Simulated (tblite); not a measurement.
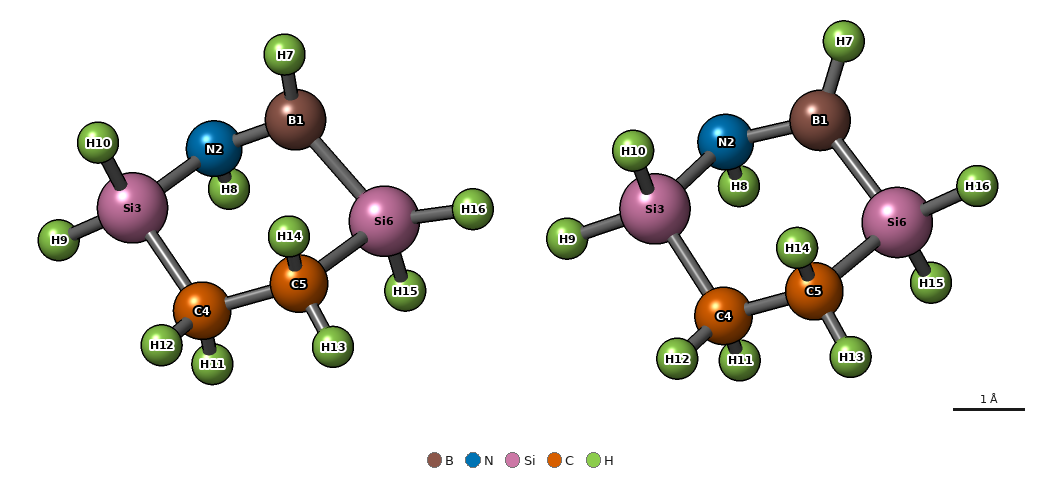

Two geometries of C₂H₁₀BNSi₂, drawn at one scale. One is the start of a relaxation, the other its converged end. The picture is a ball-and-stick view, seen at a tilt.

These are results of GFN2-xTB geometry optimisation, gas phase (tblite 0.8.0), not measurements. 

Which geometry has the lower energy?

The left one is the relaxed one. The largest move after the best rigid fit is that of H7, 0.92 Å. By element the largest moves are H 0.92 Å, Si 0.24 Å, B 0.18 Å, N 0.16 Å, C 0.15 Å. Near-neighbour distances that change, for instance: B1–N2 1.512 → 1.431 Å, C5–Si6 1.875 → 1.940 Å, N2–Si3 1.793 → 1.746 Å, N2–H8 1.060 → 1.014 Å. Among the angles between lasting bonds that change: B1–Si6–H16 111.6° → 123.8°, B1–Si6–C5 104.5° → 92.6°, B1–Si6–H15 109.3° → 119.8°. Among other motions, torsion angles change about B1–N2 by about 30°. Over 79 geometry steps the energy falls by 11.3 kcal/mol.

Run time: the GFN2-xTB geometry optimisation behind this (16 atoms in its input) took 0.88 s of wall time on one thread of Arm Neoverse N1, with a peak memory of 0.18 GiB. The host was shared, so the time is rough.
